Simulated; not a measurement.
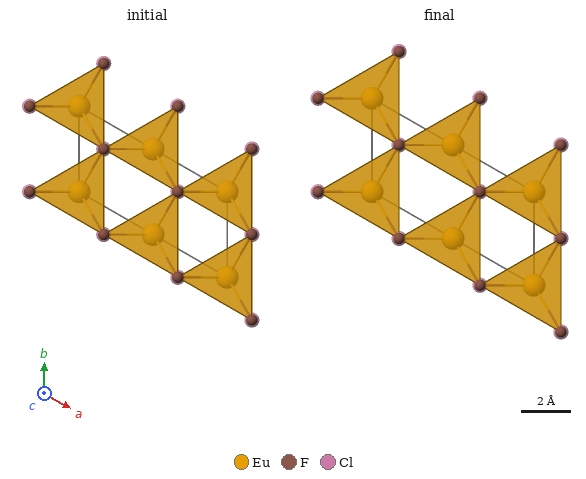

The structure of a slab of composition EuClF (coarse preliminary run) before (left) and after (right) a relaxation, at one scale.

Style: polyhedral. Shown: the 2 × 1 repeat of the cell, outlined in the plane, without the vacuum, along the c axis.

The calculation used an electronic-structure code, DFT PBE+U+D3(BJ), scalar-relativistic, plane waves, PAW. Settings: plane-wave cutoff 420 eV; k-point mesh 6 × 6 × 1; occupations gaussian; smearing width 0.1 eV; U Eu 6.0 eV; collinear spin; cell and atoms relaxed; force threshold 0.05 eV/Å; at most 80 steps.

**What changed between the two?**

The largest move relative to the cell and the layer's centre is that of the F atom, 0.28 Å along the normal (−c). Largest moves by element: F 0.28 Å, Eu 0.22 Å, Cl 0.06 Å. In the plane the drawn cell goes a 7.102 → 7.763 Å (+9.3 %), b 3.551 → 3.882 Å (+9.3 %). Among the contacts that change: Eu–Eu 3.551 → 3.882 Å, Cl–Eu 2.621 → 2.870 Å, Eu–F 2.621 → 2.508 Å. Among the angles between lasting bonds that change: F–Eu–F 85.3° → 101.4°, Eu–F–Eu 85.3° → 101.4°, F–Eu–Cl 77.1° → 65.3°. After 7 accepted moves (9 points after the start) the energy has fallen by 1.093 eV per cell of the calculation. The largest force component goes from 4.3 to 0.0098 eV/Å. At 2 points the geometry stayed and the basis and grid were re-selected for the new cell (energy shift of 42.9 meV per cell of the calculation at most each time). Cost: 43 s on 4 threads of Arm Neoverse V2, with other jobs on the host, peak memory 0.82 GiB.
